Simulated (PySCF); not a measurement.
NMR shielding calculation of C₄H₁₄NSi₂ (charge +1)

The run: NMR shielding calculation of C₄H₁₄NSi₂, charge +1. Method and program: GIAO X3LYP/pcSseg-1 NMR shielding, non-relativistic, gas phase (PySCF 2.14.0).

The geometry comes from this level: GFN1-xTB. Figures and captions count atoms from 1; the log counts them from 0 in places.

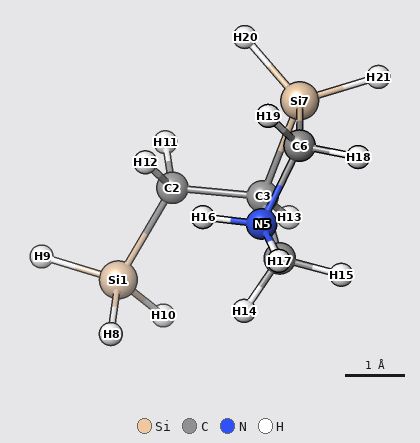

Fig. 1: The structure (ball-and-stick view, seen at a tilt; atoms are numbered from 1 in the order of the input). Bond lengths as drawn: C–C 1.54 to 1.58 Å, C–H 1.09 to 1.11 Å, C–N 1.50 Å, C–Si 1.92 to 1.96 Å, H–N 1.02 Å and H–Si 1.45 to 1.46 Å.

Input file:
```
{"job": {"xc": "X3LYP", "basis": "pcSseg-1", "kind": "nmr", "pop": false}, "charge": 1, "multiplicity": 1}
Si     2.872481     0.275166     0.285452
C      1.210596    -0.214129     1.120267
C      0.145969    -0.924519     0.201415
C     -0.238459    -0.032815    -0.990990
N     -1.159560     1.039820    -0.486900
C     -2.278823     0.454388     0.330901
Si    -1.483013    -1.106199     1.209862
H      2.665106     1.426167    -0.586770
H      3.807772     0.629240     1.334946
H      3.338525    -0.856841    -0.495393
H      1.422300    -0.913776     1.946684
H      0.734562     0.649312     1.619849
H      0.616541    -1.822358    -0.219482
H      0.617089     0.469067    -1.453403
H     -0.783582    -0.592478    -1.755415
H     -0.616179     1.666988     0.104644
H     -1.530114     1.577587    -1.268191
H     -3.073042     0.195873    -0.381404
H     -2.679389     1.271156     0.940542
H     -1.294802    -0.900574     2.634040
H     -2.302899    -2.274132     0.936325
```

The first line tells a small driver script what to run in PySCF; the rest is the geometry in Å.

Run as:
```bash
OMP_NUM_THREADS=1 python <driver script> task.json out
```

Output:
```
coarse grid: 17336 points
cycle   1  E = -794.0390271561  dE =  6.661e-01  |g| = 4.260e-01  |ddm| = 3.925e+00
cycle   2  E = -794.0281899378  dE =  1.084e-02  |g| = 5.007e-01  |ddm| = 9.555e-01
cycle   3  E = -794.0876998368  dE = -5.951e-02  |g| = 7.309e-02  |ddm| = 4.713e-01
cycle   4  E = -794.0888784278  dE = -1.179e-03  |g| = 1.686e-02  |ddm| = 8.325e-02
cycle   5  E = -794.0889352109  dE = -5.678e-05  |g| = 6.370e-03  |ddm| = 2.088e-02
cycle   6  E = -794.0889451877  dE = -9.977e-06  |g| = 1.535e-03  |ddm| = 6.533e-03
final grid: 154888 points
cycle   7  E = -794.1352056158  dE = -3.656e-05  |g| = 6.777e-03  |ddm| = 2.195e-02
cycle   8  E = -794.1351981208  dE =  7.495e-06  |g| = 8.676e-03  |ddm| = 1.347e-02
cycle   9  E = -794.1352172229  dE = -1.910e-05  |g| = 6.823e-04  |ddm| = 7.807e-03
cycle  10  E = -794.1352173233  dE = -1.004e-07  |g| = 1.923e-04  |ddm| = 8.270e-04
cycle  11  E = -794.1352173306  dE = -7.282e-09  |g| = 6.261e-05  |ddm| = 1.714e-04
cycle  12  E = -794.1352173314  dE = -8.636e-10  |g| = 1.099e-05  |ddm| = 5.803e-05
```

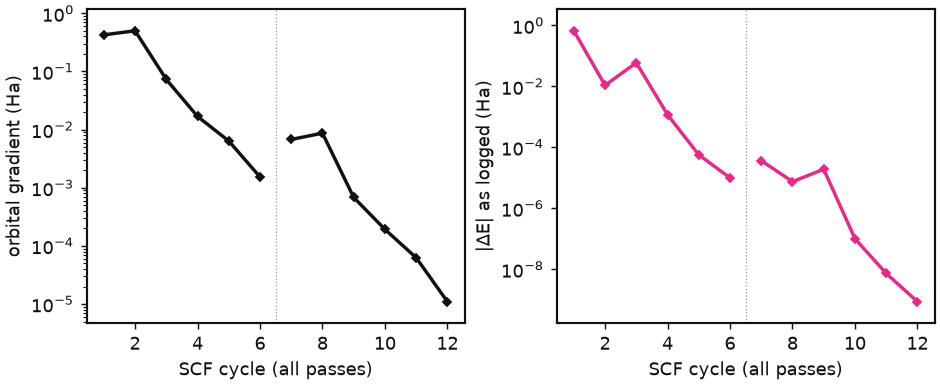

Fig. 2: Convergence of the self-consistent field: orbital gradient and size of the energy change against the SCF cycle. The dotted line marks the change from a coarse to the final integration grid. The first 6 cycles use a coarse grid, the final grid takes over at cycle 7, and the field converges after 12 cycles in all.

```
converged SCF energy = -794.1352173314

GIAO shielding tensors (ppm)
atom      isotropic    diamagn.    paramagn.     s11        s22        s33       span
  0 Si     414.940     879.283    -464.343    377.355    417.088    450.377     73.022
  1 C      163.830     252.581     -88.751    143.447    163.198    184.845     41.398
  2 C      155.839     253.911     -98.072    146.305    154.948    166.265     19.960
  3 C      121.392     253.934    -132.542     86.965    125.129    152.081     65.116
  4 N      194.612     323.945    -129.333    163.479    207.638    212.720     49.241
  5 C      144.189     251.727    -107.537    109.563    130.737    192.268     82.704
  6 Si     359.345     879.518    -520.174    321.960    353.336    402.739     80.779
  7 H       27.966      29.870      -1.904     23.887     27.515     32.495      8.608
  8 H       27.704      28.043      -0.338     23.996     25.218     33.899      9.903
  9 H       27.975      29.069      -1.094     24.394     26.185     33.347      8.953
 10 H       29.945      30.659      -0.713     23.886     29.107     36.842     12.956
 11 H       31.186      33.858      -2.672     26.305     31.846     35.407      9.102
 12 H       29.353      32.682      -3.329     24.726     27.346     35.987     11.260
 13 H       27.693      33.773      -6.080     22.971     26.960     33.147     10.176
 14 H       28.492      33.037      -4.546     23.488     26.965     35.022     11.533
 15 H       27.443      35.029      -7.586     21.010     25.050     36.271     15.261
 16 H       26.901      30.409      -3.508     18.579     23.746     38.378     19.799
 17 H       28.646      28.702      -0.056     23.642     26.225     36.073     12.431
 18 H       28.229      28.234      -0.005     23.851     25.660     35.177     11.327
 19 H       27.355      28.907      -1.552     23.826     25.301     32.938      9.112
 20 H       26.892      28.213      -1.321     23.417     23.813     33.446     10.029
```

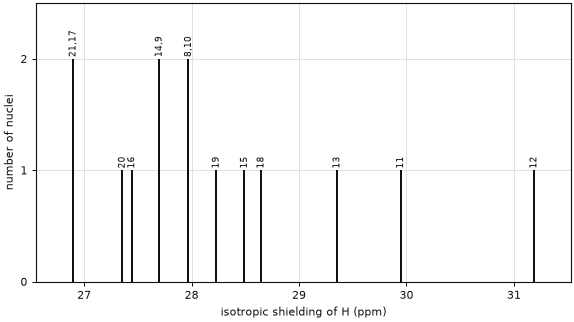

Fig. 3: Isotropic shieldings of the hydrogen nuclei in this fixed geometry, labelled by atom number; shielding grows to the right, so chemical shift grows to the left. The least shielded is H21 (26.9 ppm), the most shielded H12 (31.2 ppm).

Summary:

| quantity | value |
| --- | --- |
| outcome | converged |
| total energy | −794.135217 hartree |
| HOMO | −11.84 eV |
| LUMO | −4.63 eV |
| isotropic shielding, Si | 359.3 to 414.9 ppm |
| isotropic shielding, C | 121.4 to 163.8 ppm |
| isotropic shielding, N | 194.6 ppm |
| isotropic shielding, H | 26.9 to 31.2 ppm |
| hardware | 1 CPU thread, shared host |
| wall time | 31 s |
| peak memory | 0.97 GiB |

Hardware used: one thread of Arm Neoverse V1. The machine was shared with other jobs.
